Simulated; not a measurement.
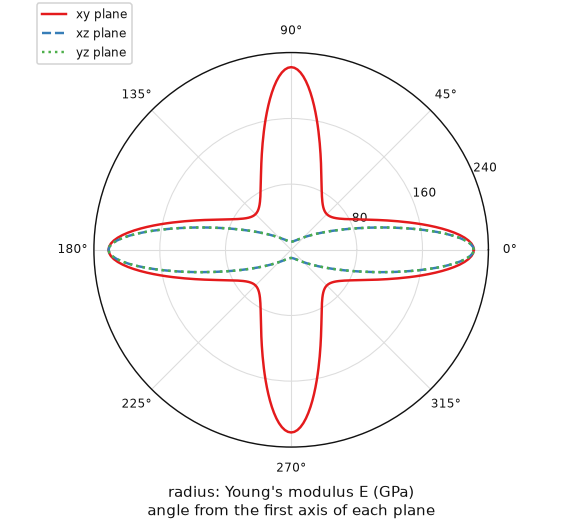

The picture above shows the Young's modulus as a function of direction in the xy, xz and yz planes for SnF₄, space group I4/mmm (No. 139) (cell built by us, not taken from a database).

The given structure:
```xyz
5
Lattice="-2.0804 2.0804 4.3803 2.0804 -2.0804 4.3803 2.0804 2.0804 -4.3803" Properties=species:S:1:pos:R:3 pbc="T T T"
Sn    0.0000    0.0000    0.0000
F     0.0000    2.0804    0.0000
F     2.0804    0.0000    0.0000
F     0.0000    0.0000    1.8988
F     0.0000    0.0000    6.8619
```

Computed with an electronic-structure code: plane-wave density functional theory, PAW datasets, Gaussian smearing 0.05 eV: elastic constants from the stress of strained cells with relaxed atoms, Voigt order in the Cartesian frame of the cell vectors, engineering shear strains. Level: PBE, no spin polarisation.

```csv
setting,value
PAW set,soft_2
wave cutoff,420 eV
k mesh,10×10×10
symmetry use,detected
```

Question: Between which limits does E lie over all directions?

Answer: Over all directions E runs from 10.0 to 222.5 GPa, a ratio of 22, a strong anisotropy.

Question: What is E along the Cartesian axes and along their diagonal?

Answer: E is 222.5 GPa along x, 222.5 GPa along y and 10.0 GPa along z, and 27.2 GPa along the body diagonal x + y + z.

Run time: the PBE elastic-constant run behind this (5 atoms in its input) needed 79 s of wall time on 4 threads of Intel Xeon 6975P-C (Granite Rapids), with a peak memory of 0.8 GiB. The command was `dft run input.yaml --threads 4 --pin off --max-ram 7168MiB --backend cpu --events-out ev --progress --plain --runs-dir out`. The host was shared, so the time is rough. The program was a development build.
